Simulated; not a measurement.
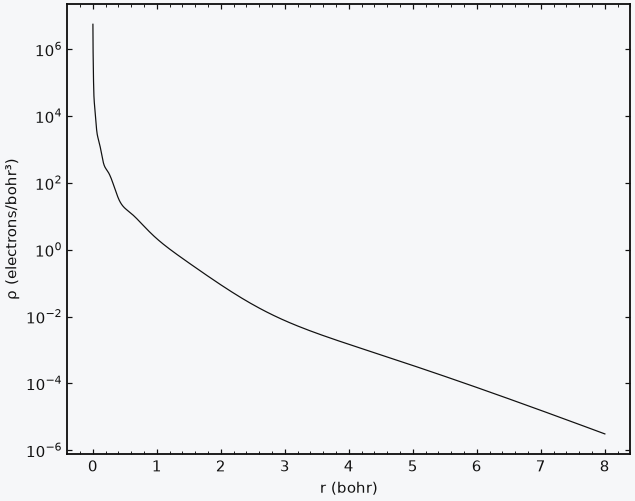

System: the nobelium ion No⁺, configuration [Rn] 5f14 7s1. The calculation used the in-house radial solver at this level: scalar-relativistic Kohn-Sham, LDA (Slater exchange, Perdew-Wang correlation), spin-unpolarised, spherical densities, point nucleus.

The plot shows the electron density ρ(r) on a logarithmic scale.

Q: Read the plot.

Answer: The density falls from 5.6×10⁶ electrons/bohr³ at the inner end (r = 0.00049 bohr) to 0.001 at r = 4.27 bohr, a common measure of the size of an atom or ion. The highest occupied orbital, 7s (⟨r⟩ = 3.36 bohr, −10.1 eV), is also the most diffuse and sets the fall-off far out: over the last part drawn ln ρ falls by 1.6 per bohr, against 2√(−2ε) = 1.7 for the pure exponential. The steps in the slope mark the shells; the radial density has its minima at 0.015, 0.064, 0.18 and 0.50 bohr.

Cost: the run behind this needed 0.29 s (wall time) on one thread (processor not recorded).
